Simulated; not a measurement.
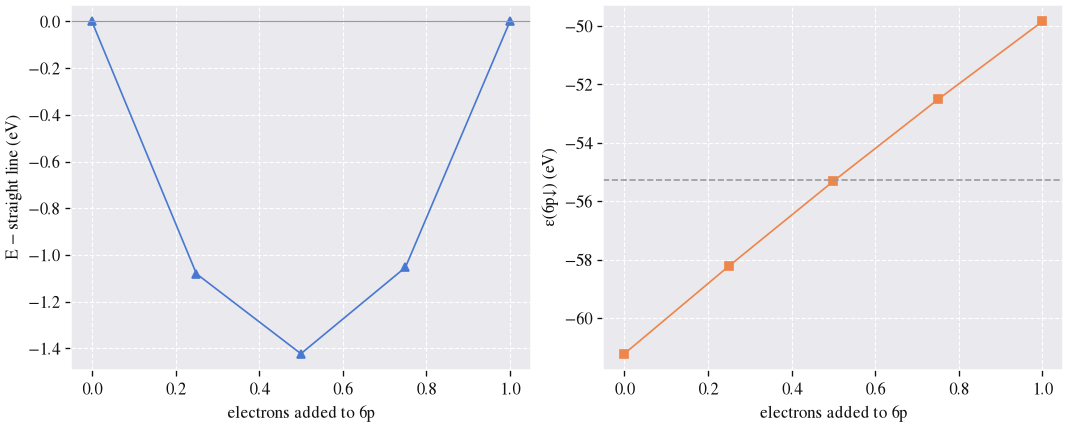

Level of theory: scalar-relativistic Kohn-Sham, PBE, spin-polarised, spherical densities, finite nucleus. Computed with the in-house radial solver. The occupation of the 6p shell is varied from Mt⁺ ([Xe] 4f14 5d10 5f14 6s2 6p5 6d7 7s2 (high spin)) to Mt ([Rn] 5f14 6d7 7s2 (high spin)), with spherical fractional occupations. The plot shows the total energy less the straight line between the end points, and the eigenvalue of 6p↓ (the dashed line is minus the energy to take the whole electron out).

> What does the shape say about the method?

The curve is convex (below the straight line), with the largest deviation among the points computed, −1.42 eV, at 0.5. The end points differ by 55.3 eV, the energy to take the electron out. The eigenvalue, which is the slope of the energy (Janak's theorem), moves from −61.2 eV at 0 to −49.8 eV at 1; for a straight line it would stay constant, and a parabola would sag by an eighth of this change, scaled to a whole electron, 1.42 eV. Convexity is the mark of the delocalisation error, which puts fractional charges too low; for p, d and f shells the spherical spreading of the fraction adds to it. The shell lies under occupied ones, so the straight line is a guide here rather than an exact condition.

Time and hardware: 5 timed runs behind this took 0.45 to 0.47 s of wall time each (median 0.46 s), on one thread (processor not recorded).
